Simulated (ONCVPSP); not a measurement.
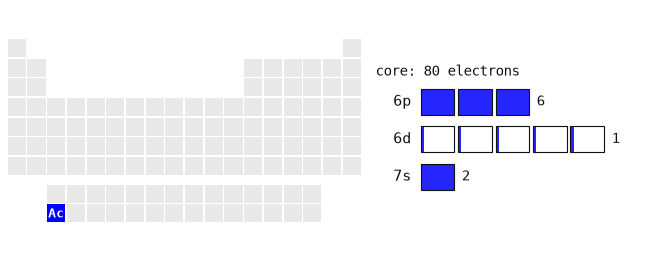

Figure 1. Left, the place of actinium in the periodic table; right, the valence shells of the reference configuration: a box for each of the 2l + 1 orbitals, shaded by the share of the shell that is filled, with the electron count at the right.

**Ac: pseudopotential generation**

- system: actinium (Ac, Z = 89), core [Xe] 4f14 5d10 6s2, reference valence 6p6 6d1 7s2, valence charge 9.
- method: ONCV potential, PBEsol, scalar-relativistic, made with ONCVPSP 4.0.1

Input file:
```
# ATOM AND REFERENCE CONFIGURATION
# atsym  z   nc   nv     iexc    psfile
  Ac 89.00   14    3  -116133      upf
#
#   n    l    f
    1    0    2.00
    2    0    2.00
    2    1    6.00
    3    0    2.00
    3    1    6.00
    3    2   10.00
    4    0    2.00
    4    1    6.00
    4    2   10.00
    4    3   14.00
    5    0    2.00
    5    1    6.00
    5    2   10.00
    6    0    2.00
    6    1    6.00
    6    2    1.00
    7    0    2.00
#
# PSEUDOPOTENTIAL AND OPTIMIZATION
# lmax
    3
#
#   l,   rc,      ep,       ncon, nbas, qcut
    0    3.50    0.00    5   10    2.30
    1    1.85    0.00    3    7    4.70
    2    4.00    0.00    4    8    4.40
    3    4.00    0.26    4    8    3.10
#
# LOCAL POTENTIAL
# lloc, lpopt,  rc(5),   dvloc0
    4    5    1.55   -1.00
#
# VANDERBILT-KLEINMAN-BYLANDER PROJECTORs
# l, nproj, debl
    0    2    4.00
    1    2    1.90
    2    2    2.70
    3    2    3.10
#
# MODEL CORE CHARGE
# icmod, fcfact, rcfact
    3    1.75    1.55
#
# LOG DERIVATIVE ANALYSIS
# epsh1, epsh2, depsh
   -2.00    5.00    0.02
#
# OUTPUT GRID
# rlmax, drl
    6.00    0.01
#
# TEST CONFIGURATIONS
# ncnf
    4
# nvcnf
#   n    l    f
    3
    6    1    6.00
    6    2    1.00
    7    0    1.00
#
    3
    6    1    6.00
    6    2    1.00
    7    0    0.00
#
    3
    6    1    6.00
    6    2    0.00
    7    0    0.00
#
    3
    6    1    6.00
    6    2    2.00
    7    0    1.00
#
```

Run as:
```bash
oncvpsp.x < Ac.dat > Ac.out
```

The program's output (extracts):
```
ONCVPSP  (Optimized Norm-Conservinng Vanderbilt PSeudopotential)
scalar-relativistic version 4.0.1

#   n    l    f        energy (Ha)
    1    0    2.00    -3.9354695E+03
    2    0    2.00    -7.2652472E+02
    2    1    6.00    -6.0986953E+02
    3    0    2.00    -1.8116490E+02
    3    1    6.00    -1.4851409E+02
    3    2   10.00    -1.1880359E+02
    4    0    2.00    -4.5000076E+01
    4    1    6.00    -3.4325650E+01
    4    2   10.00    -2.3116362E+01
    4    3   14.00    -1.1053732E+01
    5    0    2.00    -9.6560919E+00
    5    1    6.00    -6.4333917E+00
    5    2   10.00    -2.9436261E+00
    6    0    2.00    -1.4937808E+00
    6    1    6.00    -7.4011725E-01
    6    2    1.00    -8.3420637E-02
    7    0    2.00    -1.4605582E-01

Reference configufation results
  iterations    23
  all-electron total energy (Ha)   -2.56974433D+04

Begin loop to  construct optimized pseudo wave functions
and semi-local pseudopoentials for all angular momenta

   Wellstate for l =  0  n = 11
     eigenvalue =   3.8539
     asymptotic potential =   4.3539
     half-point radius =  5.7316

Calculating optimized projector #   1

 for l=   0

    Fraction of norm inside rc  0.303161
    Optimizing pswf for qcut=   2.30 a_B^-1,  ecut=   2.65 Ha
    Residual kinetic energy error=  1.87D-04 Ha
 ERROR pspot:  first pseudo wave function has node,          program will stop
 ERROR pspot: try changing psp parameters for this l
```

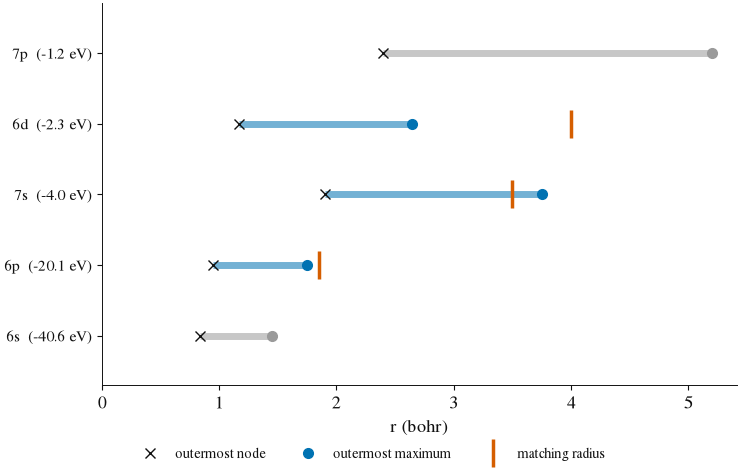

Figure 2. Outer shells of the all-electron reference atom: each bar runs from the outermost node (or the nucleus) to the outermost maximum of u(r); the tick is the radius chosen for the pseudo-wave. Shells without a tick have no pseudo-wave of their own. Levels, nodes and maxima are from ld1.x, scalar-relativistic.

- Radii against the shells: 6p: 1.85 bohr, outside the maximum; 7s: 3.50 bohr, between node and maximum; 6d: 4.00 bohr, outside the maximum.

Outcome:

| quantity | value |
| --- | --- |
| outcome | ended with an error |
| hardware | 1 CPU thread, shared host |
| wall time | 0.62 s |

Diagnosis:

The generator stopped with the message “ERROR pspot: first pseudo wave function has node, program will stop”. In words: the optimised pseudo-wave of the first projector has a node, so the radial equation cannot be inverted for a potential. It was at work on the s channel when it stopped.
